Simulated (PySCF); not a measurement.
**Run report: CsCl (charge +1), single-point calculation**

- system: CsCl, charge +1, multiplicity 2
- method: r2SCAN/def2-TZVPP, UKS, core potentials def2-svp (PySCF 2.14.0)

The geometry is that of the parent species in another charge or spin state.

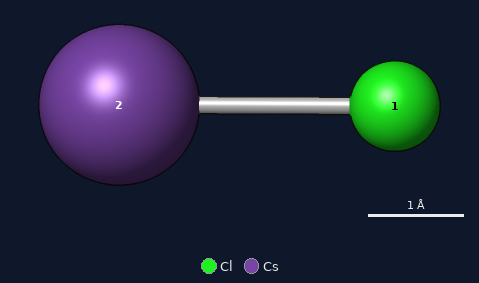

*The structure (ball-and-stick view, seen on its broad side; atoms are numbered from 1 in the order of the input). Sticks mark near contacts.*

Bond lengths as drawn: Cl–Cs 2.91 Å.

## The input (job.py)
```python
from pyscf import gto, dft

mol = gto.M(
    atom='''
Cl       0.000000       0.000000       0.000000
Cs       0.000000       0.000000       2.906272
''',
    charge=1,
    basis='def2-tzvpp',
    ecp={'Cs': 'def2-svp'},
    max_memory=1860,
    verbose=3,
    spin=1,
)

ks = dft.UKS(mol, xc='r2scan')
ks.conv_tol = 1e-10
ks.grids.level = 5
ks.kernel()
if not ks.converged:
    ks = ks.newton().run(ks.mo_coeff, ks.mo_occ)

e_final = ks.e_tot
print(f'total energy: {e_final:.8f} hartree')
```

Run on 1 thread of Arm Neoverse V2, 24 GiB of memory available, shared host.

Launch command:
```bash
OMP_NUM_THREADS=1 python job.py
```

## What the program printed
```
WARN: HOMO -0.464617451502417 >= LUMO -0.464617451502418

converged SCF energy = -480.115004008006  <S^2> = 0.75579124  2S+1 = 2.0057829
total energy: -480.11500401 hartree
```

## Results in brief

| quantity | value |
| --- | --- |
| outcome | converged |
| total energy | −480.115004 hartree |
| basis functions | 78 |
| ⟨S²⟩ | 0.756 |
| wall time | 28 s |
| peak memory | 0.41 GiB |

Further notes kept with the run: dipole of an ion depends on the origin.
